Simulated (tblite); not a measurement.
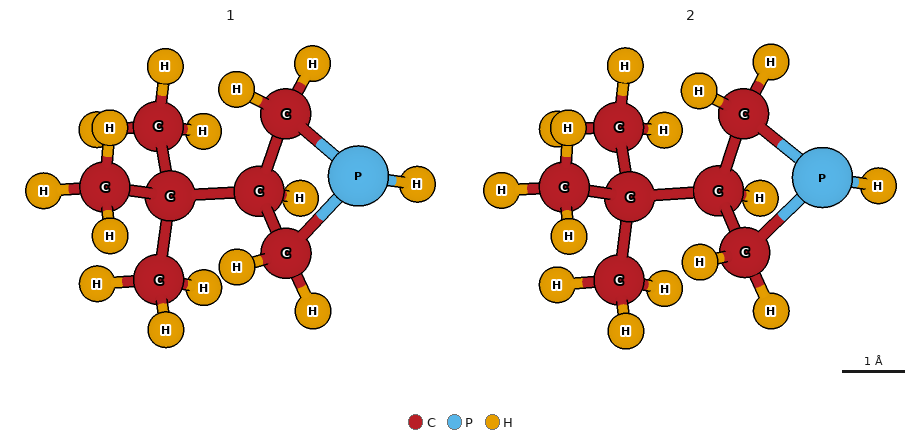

Two geometries of C7H15P, drawn at one scale. One is the start of a relaxation, the other its converged end. A ball-and-stick model, seen at a tilt.

These are results of GFN2-xTB geometry optimisation, gas phase in tblite 0.8.0, not measurements. 

Which of the two is the end point?

Answer. Structure 1 is the relaxed one. Over 45 geometry steps the energy falls by 20.5 kJ/mol. The atom that moves furthest after the best rigid fit is an H atom (0.19 Å). By element the largest moves are H 0.19 Å, P 0.15 Å, C 0.08 Å. Near-neighbour distances that change, for instance: C–P 1.835 → 1.875 Å, C–C 1.574 → 1.538 Å, C–H 1.109 → 1.088 Å, C–C 1.553 → 1.539 Å. Bond angles that change, for instance: C–C–H 117.5° → 112.7°, P–C–H 112.3° → 116.7°, C–P–H 98.2° → 93.9°.
